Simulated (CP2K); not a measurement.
# Core excitations of methyl acetate

Aim: the absorption lines of gas-phase methyl acetate (O K edge), atom by atom, and how they depend on functional, basis and the core-level correction.

Program: CP2K 2026.2. Level of theory: linear-response TDDFT with core-valence separation, all-electron GAPW. Results are calculated unless marked as measured.

### 1. The structure

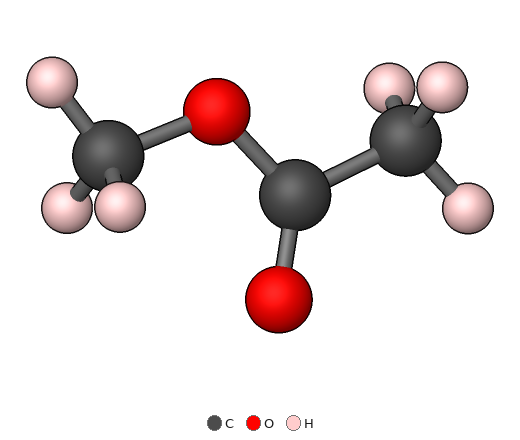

The cell as given, tilted (carbon dark grey, oxygen red, hydrogen pink).

Bond lengths: C1–O2 1.428 Å, O2–C3 1.361 Å, C3–C4 1.498 Å, C3–O5 1.223 Å, C1–H6 1.095 Å, C1–H7 1.094 Å, C1–H8 1.095 Å, C4–H9 1.094 Å, C4–H10 1.093 Å, C4–H11 1.093 Å. Angles: C1–O2–C3 113.9°, O2–C1–H6 110.5°, O2–C1–H7 108.0°, O2–C1–H8 110.5°, H6–C1–H7 108.4°, H6–C1–H8 110.8°, H7–C1–H8 108.4°, O2–C3–C4 110.0°, O2–C3–O5 125.6°, C4–C3–O5 124.4°, C3–C4–H9 109.4°, C3–C4–H10 109.8°, C3–C4–H11 109.8°, H9–C4–H10 108.6°.

### 2. Geometry

The start structure is a rough guess, built from the bonding pattern.

The input, run.inp:

```
&GLOBAL
  PROJECT mol
  RUN_TYPE GEO_OPT
  PRINT_LEVEL LOW
  PREFERRED_DIAG_LIBRARY SCALAPACK
&END GLOBAL
&MOTION
  &GEO_OPT
    OPTIMIZER BFGS
    MAX_ITER 60
    MAX_FORCE 6.0E-4
    MAX_DR 6.0E-3
    RMS_DR 3.0E-3
  &END GEO_OPT
&END MOTION
&FORCE_EVAL
  &DFT
    BASIS_SET_FILE_NAME BASIS_MOLOPT_UZH
    POTENTIAL_FILE_NAME POTENTIAL_UZH
    CHARGE 0
    &MGRID
      CUTOFF 320
      REL_CUTOFF 40
    &END MGRID
    &SCF
      EPS_SCF 1.0E-6
      MAX_SCF 60
    &END SCF
    &XC
      &XC_FUNCTIONAL PBE
      &END XC_FUNCTIONAL
    &END XC
  &END DFT
  &SUBSYS
    &CELL
      ABC 12 12 12
      PERIODIC XYZ
    &END CELL
    &TOPOLOGY
      &CENTER_COORDINATES
      &END CENTER_COORDINATES
    &END TOPOLOGY
    &COORD
      C     1.820600    0.267300    0.148300
      O     0.469100    0.160000    0.597100
      C    -0.420600   -0.120400   -0.394200
      C    -1.804900   -0.213100    0.170800
      O    -0.143800   -0.276000   -1.575100
      H     1.921300    1.083700   -0.573700
      H     2.448500    0.492400    1.014900
      H     2.156700   -0.679400   -0.286200
      H    -2.510500   -0.438600   -0.634000
      H    -2.085600    0.741500    0.622600
      H    -1.850800   -1.017400    0.909400
    &END COORD
    &KIND C
      BASIS_SET TZV2P-MOLOPT-PBE-GTH-q4
      POTENTIAL GTH-PBE-q4
    &END KIND
    &KIND O
      BASIS_SET TZV2P-MOLOPT-PBE-GTH-q6
      POTENTIAL GTH-PBE-q6
    &END KIND
    &KIND H
      BASIS_SET TZV2P-MOLOPT-PBE-GTH-q1
      POTENTIAL GTH-PBE-q1
    &END KIND
  &END SUBSYS
&END FORCE_EVAL
```

On the command line:

```
$ OMP_NUM_THREADS=4 cp2k.psmp -i run.inp -o run.out
```

Numbers of over 12 decimals in the logs are rounded to 6 here.

What it wrote:

```text
 [... set-up and first SCF ...]
    14 DIIS/Diag.  0.42E-06    1.2     0.00000059       -52.6911737533 -3.52E-11
  *** SCF run converged in    14 steps ***
  Electronic density on regular grids:        -29.9999999723        0.0000000277
  Core density on regular grids:               29.9999999983       -0.0000000017
  Total charge density on r-space grids:        0.0000000260
  Total charge density g-space grids:           0.0000000260
  Overlap energy of the core charge distribution:               2.09921e-06
[...]
Total charge density on r-space grids:        0.0000000657
  Total charge density g-space grids:           0.0000000657
  Overlap energy of the core charge distribution:               2.01303e-06
  Self energy of the core charge distribution:               -131.516304
  Core Hamiltonian energy:                                     39.197964
  Hartree energy:                                              53.991081
  Exchange-correlation energy:                                -14.365857
  Total energy:                                               -52.693114
 ENERGY| Total FORCE_EVAL ( QS ) energy [hartree]            -52.693114
```

Wall time 3.8 min (4 threads of Arm Neoverse N1, shared host); peak memory 1.1 GiB; 10 min of CPU time.

The optimisation converged. Bond lengths (Å): C1–O2 1.450, O2–C3 1.367, C3–C4 1.508, C3–O5 1.219, C–H 1.093 to 1.098.

### 3. O K edge, PBEh(45%), aug-cc-pVDZ

One atom of each bonding pattern is excited: O2 (bonded to 2 C) and O5 (bonded to C).

The input, run.inp:

```
&GLOBAL
  PROJECT mol
  RUN_TYPE ENERGY
  PRINT_LEVEL LOW
  PREFERRED_DIAG_LIBRARY SCALAPACK
&END GLOBAL
&FORCE_EVAL
  &DFT
    BASIS_SET_FILE_NAME EMSL_BASIS_SETS
    POTENTIAL_FILE_NAME POTENTIAL
    AUTO_BASIS RI_XAS MEDIUM
    CHARGE 0
    &MGRID
      CUTOFF 300
      REL_CUTOFF 50
      NGRIDS 5
    &END MGRID
    &QS
      METHOD GAPW
    &END QS
    &POISSON
      PERIODIC NONE
      PSOLVER WAVELET
    &END POISSON
    &SCF
      SCF_GUESS ATOMIC
      EPS_SCF 1.0E-07
      MAX_SCF 60
    &END SCF
    &XC
      &XC_FUNCTIONAL
        &HYB_GGA_XC_PBEH
          _BETA 0.45
        &END HYB_GGA_XC_PBEH
      &END XC_FUNCTIONAL
      &HF
        FRACTION 0.45
        &MEMORY
          MAX_MEMORY 6000
        &END MEMORY
      &END HF
    &END XC
    &XAS_TDP
      &DONOR_STATES
        DEFINE_EXCITED BY_INDEX
        ATOM_LIST 2 5
        STATE_TYPES 1s 1s
        N_SEARCH 5
        LOCALIZE
      &END DONOR_STATES
      TAMM_DANCOFF T
      N_EXCITED 30
      GRID O 150 200
      &KERNEL
        RI_REGION 3
        &XC_FUNCTIONAL
          &HYB_GGA_XC_PBEH
            _BETA 0.45
          &END HYB_GGA_XC_PBEH
        &END XC_FUNCTIONAL
        &EXACT_EXCHANGE
          FRACTION 0.45
        &END EXACT_EXCHANGE
      &END KERNEL
    &END XAS_TDP
    &LOCALIZE
    &END LOCALIZE
  &END DFT
  &SUBSYS
    &CELL
      ABC 13 13 13
      PERIODIC NONE
    &END CELL
    &TOPOLOGY
      &CENTER_COORDINATES
      &END CENTER_COORDINATES
    &END TOPOLOGY
    &COORD
      C     1.851201    0.258926    0.107485
      O     0.483275    0.165731    0.579841
      C    -0.437471   -0.119639   -0.389043
      C    -1.824054   -0.204293    0.196935
      O    -0.141717   -0.280179   -1.561067
      H     1.944755    1.060112   -0.636404
      H     2.448905    0.480775    0.996115
      H     2.163882   -0.689036   -0.347849
      H    -2.542105   -0.427022   -0.596948
      H    -2.086348    0.742778    0.686048
      H    -1.860323   -0.988153    0.964888
    &END COORD
    &KIND C
      BASIS_SET aug-cc-pVDZ
      POTENTIAL ALL
    &END KIND
    &KIND O
      BASIS_SET aug-cc-pVDZ
      POTENTIAL ALL
    &END KIND
    &KIND H
      BASIS_SET aug-cc-pVDZ
      POTENTIAL ALL
    &END KIND
  &END SUBSYS
&END FORCE_EVAL
```

What it wrote:

```text
[banner, memory and clock lines left out]
 [... set-up lines ...]
 [... banner ...]
 TOTAL NUMBERS AND MAXIMUM NUMBERS
  Total number of            - Atomic kinds:                                   3
                             - Atoms:                                         11
                             - Shell sets:                                    70
                             - Shells:                                        75
                             - Primitive Cartesian functions:                127
                             - Cartesian basis functions:                    179
                             - Spherical basis functions:                    169
  Maximum angular momentum of the orbital basis functions:                     2
 SCF PARAMETERS         Density guess:                                    ATOMIC
                        max_scf:                                              60
                        max_scf_history:                                       0
                        max_diis:                                              4
                        eps_scf:                                        1.00E-07
                        eps_scf_history:                                0.00E+00
                        eps_diis:                                       1.00E-01
                        eps_eigval:                                     1.00E-05
                        level_shift [a.u.]:                             0.000000
                        Mixing method:                           DIRECT_P_MIXING
                        No outer SCF
 Extrapolation method: initial_guess
 Number of electrons:                                                         40
 Number of occupied orbitals:                                                 20
 Number of molecular orbitals:                                                20
 Number of orbital functions:                                                169
 Number of independent orbital functions:                                    169
 SCF WAVEFUNCTION OPTIMIZATION
  Step     Update method      Time    Convergence         Total energy    Change
     1 P_Mix/Diag. 0.40E+00   10.3     0.54033865      -269.1815939826 -2.69E+02
     2 P_Mix/Diag. 0.40E+00    2.9     0.32258766      -268.5906156703  5.91E-01
     3 P_Mix/Diag. 0.40E+00    2.9     0.19397195      -268.3432940114  2.47E-01
     4 P_Mix/Diag. 0.40E+00    2.9     0.11682010      -268.2361249142  1.07E-01
     5 P_Mix/Diag. 0.40E+00    2.9     0.07171675      -268.1871599336  4.90E-02
     6 DIIS/Diag.  0.49E-02    2.9     0.05101055      -268.1634722759  2.37E-02
     7 DIIS/Diag.  0.14E-02    2.8     0.00047492      -268.1364297725  2.70E-02
     8 DIIS/Diag.  0.12E-02    2.8     0.00165377      -268.1364322165 -2.44E-06
     9 DIIS/Diag.  0.12E-02    2.8     0.00039037      -268.1364346318 -2.42E-06
    10 DIIS/Diag.  0.33E-03    2.9     0.00013336      -268.1364350297 -3.98E-07
    11 DIIS/Diag.  0.57E-04    3.3     0.00002921      -268.1364350828 -5.31E-08
    12 DIIS/Diag.  0.25E-04    3.1     0.00001193      -268.1364350857 -2.92E-09
    13 DIIS/Diag.  0.13E-04    3.1     0.00000491      -268.1364350860 -3.00E-10
    14 DIIS/Diag.  0.40E-05    3.3     0.00000228      -268.1364350861 -6.72E-11
    15 DIIS/Diag.  0.30E-05    2.8     0.00000113      -268.1364350861 -7.28E-12
    16 DIIS/Diag.  0.67E-06    2.8     0.00000024      -268.1364350861 -3.64E-12
    17 DIIS/Diag.  0.19E-06    2.8     0.00000009      -268.1364350861 -2.84E-13
  *** SCF run converged in    17 steps ***
  Electronic density on regular grids:        -30.6852616455        9.3147383545
  Core density on regular grids:               40.0000000000       -0.0000000000
  Hard and soft densities (Lebedev):         -189.7666018750     -180.4518630288
  Total Rho_soft + Rho1_hard - Rho1_soft      -40.0000004916
  Total charge density (r-space):              -0.0000004916
  Total Rho_soft + Rho0_soft (g-space):        -0.0000005708
  Overlap energy of the core charge distribution:               6.11534e-06
  Self energy of the core charge distribution:               -241.621324
  Core Hamiltonian energy:                                    -32.090458
  Hartree energy:                                              81.243248
  Exchange-correlation energy:                                 -8.732971
  Hartree-Fock Exchange energy:                               -15.340362
  GAPW| Exc from hard and soft atomic rho1:                   -11.297323
  GAPW| local Eh = 1 center integrals:                        -40.297251
  Total energy:                                              -268.136435
  !===========================================================================!
  !                              XAS TDP                                      !
  !    Starting TDDFPT driven X-rays absorption spectroscopy calculations     !
  !===========================================================================!
  # Create and initialize the XAS_TDP environment
 LOCALIZE| The spread relative to a set of orbitals is computed
 LOCALIZE| Orbitals to be localized: Those with index between          1 and        5
 LOCALIZE| Spread defined by the Berry phase operator
 LOCALIZE| Optimal unitary transformation generated by Jacobi algorithm
  XAS_TDP| Reference calculation: Restricted Closed-Shell Kohn-Sham
  XAS_TDP| Tamm-Dancoff Approximation (TDA): On
  XAS_TDP| Transition Dipole Representation: VELOCITY
  XAS_TDP| EPS_PGF_XAS: 1.0E-05 (= EPS_PGF_ORB)
  XAS_TDP| EPS_FILTER: 1.0E-10
  XAS_TDP| Radial Grid(s) Info: Kind,  na,  nr
                                   O, 150, 200
  XAS_TDP| RI Region's Radius:  3.00 Ang
  XAS_TDP| XC Kernel Functional(s) used for the kernel:
 [... set-up lines ...]
  XAS_TDP| Exact Exchange Kernel: Yes
  EXACT_EXCHANGE| Scale: 0.450
  EXACT_EXCHANGE| Potential : Coulomb
  EXACT_EXCHANGE| EPS_SCREENING: 1.0E-08
  XAS_TDP| Overlap matrix occupation:  1.00
  # Localizing core orbitals for better identification
    Spread Functional     sum_in -w_i ln(|z_in|^2)    sum_in w_i(1-|z_in|^2)
                          sum_in w_i(1-|z_in|^2)/n
    Initial Spread (Berry) :                 0.4022182485        0.4018393307
                                             0.0803678661
    Localization by iterative Jacobi rotation
    Localization  for spin   1 converged in      2 iterations
    Spread Functional     sum_in -w_i ln(|z_in|^2)    sum_in w_i(1-|z_in|^2)
                          sum_in w_i(1-|z_in|^2)/n
    Total Spread (Berry) :                   0.4021859339        0.4018070850
                                             0.0803614170
  # Diagonalize localized MOs wrt the KS matrix in the subspace of each excited
    atom for better donor state identification.
  # Assign the relevant subset of the    5  lowest energy MOs to excited atoms
                    Associated    Associated        Distance to   MO spread (Ang^2)
  Spin  MO index    atom index     atom kind    MO center (Ang)   -w_i ln(|z_ij|^2)
     1         1             2             O          1.074E-04           1.498E-02
     1         2             5             O          1.302E-04           1.498E-02
  # Integrating the xc kernel on the atomic grids ...
      Excited atom, natoms in RI_REGION:
                 2                   10
                 5                    8
  # Computing the RI 3-center Coulomb integrals ...
  # Computing the RI 3-center Exchange integrals for batch    1(/   1) of 2 atoms of kind: O
  # Start of calculations for donor state of type 1s for atom   2 of kind O
    The following localized MO(s) have been associated with the donor state(s)
    based on the overlap with the components of a minimal STO basis:
                                             Spin   MO index     overlap(sum)
                                                1          1          0.99638
    The next best overlap for spin 1 is 0.00000 for MO with index    1
    Mulliken population analysis retricted to the associated MO(s) yields:
                                                  Spin  MO index     charge
                                                     1         1      0.997
    Calculations done:
    First singlet XAS excitation energy (eV):                530.888318
  # Start of calculations for donor state of type 1s for atom   5 of kind O
    The following localized MO(s) have been associated with the donor state(s)
    based on the overlap with the components of a minimal STO basis:
                                             Spin   MO index     overlap(sum)
                                                1          2          0.99618
    The next best overlap for spin 1 is 0.00000 for MO with index    1
    Mulliken population analysis retricted to the associated MO(s) yields:
                                                  Spin  MO index     charge
                                                     1         2      0.996
    Calculations done:
    First singlet XAS excitation energy (eV):                527.463594
  !===========================================================================!
  !     End of TDDFPT driven X-rays absorption spectroscopy calculations      !
  !===========================================================================!
 ENERGY| Total FORCE_EVAL ( QS ) energy [hartree]           -268.136435
```

Wall time 69 s (4 threads); peak memory 1.9 GiB.

169 basis functions. The leading line of an atom is its first one with 35 % of the strongest within 2.5 eV of its lowest line over the strength cut. The first lines with a strength over 0.0015, states within 0.01 eV together:

```tsv
atom	energy (eV)	states	strength, one atom
O2 (bonded to 2 C)	530.89	1	0.0168
	532.30	1	0.0213
	532.57	1	0.0062
	533.52	1	0.0040
	533.78	1	0.0027
	534.32	1	0.0022
	534.70	1	0.0066
O5 (bonded to C)	527.46	1	0.0406
	533.47	1	0.0028
	533.96	1	0.0032
	534.91	1	0.0048
	535.23	1	0.0032
	535.44	1	0.0031
	536.16	1	0.0054
```

On this uncorrected scale the thresholds (GW2X ionisation energy less its shift, from the run below) lie at O2 534.4 and O5 532.8 eV; lines above them are discretised continuum.

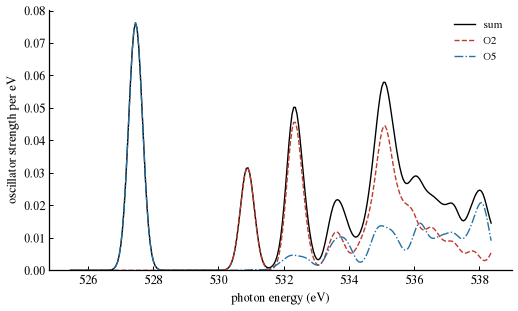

The O K spectrum of all atoms, Gaussian full width 0.5 eV.

### 4. GW2X correction, O K edge

Changed: GW2X switched on. The orbitals of the earlier run with this functional and basis are copied in, so most of the SCF is skipped.

Edit run.inp of step 3 so:

```diff
@@ -25,3 +25,3 @@
     &SCF
-      SCF_GUESS ATOMIC
+      SCF_GUESS RESTART
       EPS_SCF 1.0E-07
@@ -64,2 +64,4 @@
       &END KERNEL
+      &GW2X
+      &END GW2X
     &END XAS_TDP
```

What it wrote:

```text
 [... SCF ...]
 Total energy:                                              -268.136435
 [...]
  # Start of calculations for donor state of type 1s for atom   2 of kind O
    The following localized MO(s) have been associated with the donor state(s)
    based on the overlap with the components of a minimal STO basis:
                                             Spin   MO index     overlap(sum)
                                                1          1          0.99638
    The next best overlap for spin 1 is 0.00000 for MO with index    1
    Mulliken population analysis retricted to the associated MO(s) yields:
                                                  Spin  MO index     charge
                                                     1         1      0.997
    - GW2X correction for donor MO with spin  1 and MO index    1:
                             iteration                convergence (eV)
                                     1                       17.254128
                                     2                        4.495939
                                     3                        0.110086
                                     4                        0.000055
      Final GW2X shift for this donor MO (eV):   4.651837
    Calculations done:
    First singlet XAS excitation energy (eV):                535.540149
    Ionization potentials for XPS (GW2X):                    539.006727
  # Start of calculations for donor state of type 1s for atom   5 of kind O
    The following localized MO(s) have been associated with the donor state(s)
    based on the overlap with the components of a minimal STO basis:
                                             Spin   MO index     overlap(sum)
                                                1          2          0.99618
    The next best overlap for spin 1 is 0.00000 for MO with index    1
    Mulliken population analysis retricted to the associated MO(s) yields:
                                                  Spin  MO index     charge
                                                     1         2      0.996
    - GW2X correction for donor MO with spin  1 and MO index    2:
                             iteration                convergence (eV)
                                     1                       16.549647
                                     2                        4.900945
                                     3                        0.144058
                                     4                        0.000101
      Final GW2X shift for this donor MO (eV):   4.926917
    Calculations done:
    First singlet XAS excitation energy (eV):                532.390510
    Ionization potentials for XPS (GW2X):                    537.707237
  !===========================================================================!
  !     End of TDDFPT driven X-rays absorption spectroscopy calculations      !
  !===========================================================================!
 ENERGY| Total FORCE_EVAL ( QS ) energy [hartree]           -266.855473
```

Run time: 25 s. Hardware: 4 threads; peak memory 1.9 GiB; 69 s of CPU time.

The closing ENERGY line (-266.855 Ha) differs from the SCF total energy (-268.136 Ha); it is printed after the GW2X step and isn't used here.

Against PBEh(45%) in aug-cc-pVDZ, the leading lines move by +4.65 eV (O2, to 535.54) and +4.93 eV (O5, to 532.39).

```tsv
atom	GW2X shift (eV)	core ionisation energy (eV)	leading line (eV)	term value (eV)
O2	4.65	539.01	535.54	3.47
O5	4.93	537.71	532.39	5.32
```

(Part 1 of 2 ends here.)

[Banner, clock and machine lines of the logs are left out without a mark of their own.]

[Logs are printed without paths, hosts, clocks, repeated set-up lines and the standing remarks that a program may print on its own settings, such as how far it seeks lower states.]

[Hosts, paths, dates, database ids (printed as entryN), source tags and the programs' standing remarks are cut or masked in the printed files.]
